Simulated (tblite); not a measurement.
# Frequency calculation of C3H4F3

The run: frequency calculation of C3H4F3, multiplicity 2, SMILES C[CH]C(F)(F)F. Method and program: GFN2-xTB harmonic vibrations, gas phase (tblite 0.8.0).

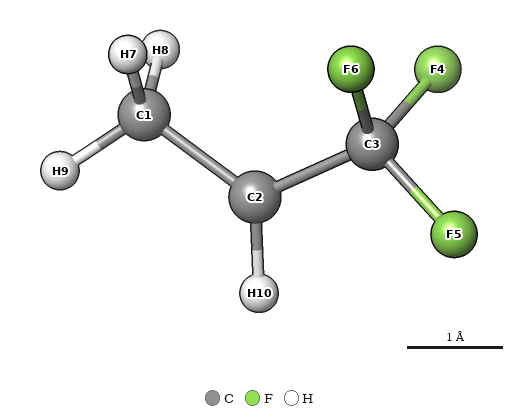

Fig. 1: The structure as given in the input (ball-and-stick view, seen at a tilt; atoms are numbered from 1 in the order of the input). Bond lengths as drawn: C–C 1.47 Å, C–F 1.34 to 1.36 Å and C–H 1.07 to 1.10 Å.

The input
```
{"job": {"kind": "ir", "xc": "GFN2-xTB", "basis": "xTB"}, "charge": 0, "multiplicity": 2}
C     -1.322324     0.178656     0.158523
C     -0.025412    -0.407397    -0.200234
C      1.221885     0.279727     0.176712
F      1.467809     1.389693    -0.577923
F      2.304152    -0.499017     0.039749
F      1.219774     0.726893     1.449850
H     -1.312853     0.535688     1.190649
H     -1.538029     1.058652    -0.461944
H     -2.124868    -0.539356     0.017312
H      0.067964    -1.271606    -0.830528
```

The first line tells a small driver script what to run in tblite; the rest is the geometry in Å.

Machine: 1 CPU thread, shared host.

Launched with:
```bash
OMP_NUM_THREADS=1 python <driver script> task.json out
```

Output
```
mode    cm-1     km/mol
  1      30.4      0.38
  2      52.9      3.71
  3     206.3      2.62
  4     282.7      8.32
  5     384.1      7.13
  6     403.8      1.71
  7     499.8     18.46
  8     517.7     22.48
  9     573.3     20.92
 10     792.6     10.97
 11     929.2    326.97
 12     968.6     11.14
 13     988.7    156.64
 14    1084.6    207.41
 15    1140.2     83.04
 16    1167.8     74.23
 17    1329.9     35.18
 18    1375.9     30.74
 19    1426.6     14.45
 20    1445.6     13.14
 21    2884.3      1.16
 22    2980.3      2.12
 23    3054.3      8.99
 24    3151.3      1.83
ZPE 165.509  H(298)-E 186.575  G(298)-E 82.695 kJ/mol  S 348.42 J/(mol K)
```

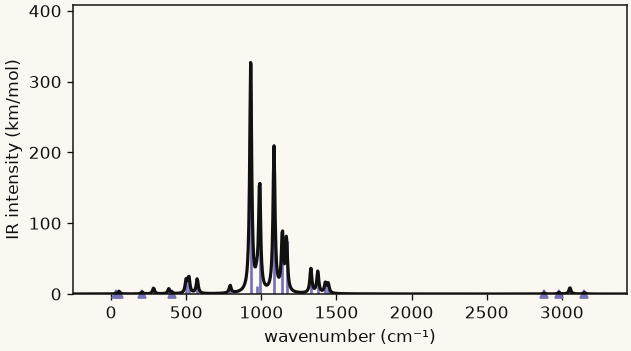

Fig. 2: Harmonic infrared spectrum, unscaled: sticks (degenerate modes added up, dark ones marked on the axis) with a Lorentzian envelope of 16 cm⁻¹ full width, scaled to the tallest stick. 24 modes from 30 to 3151 cm⁻¹, none imaginary. The strongest line is at 929 cm⁻¹ (327 km/mol).

Results in brief

| quantity | value |
| --- | --- |
| outcome | converged |
| total energy | −614.7812 eV |
| zero-point energy | 39.5580 kcal/mol |
| peak memory | 0.4 GiB |

Time and hardware: the GFN2-xTB harmonic vibrations run behind this (10 atoms in its input) took 0.2 s of wall time on one thread of Arm Neoverse V1. The machine was shared, so the time is rough.
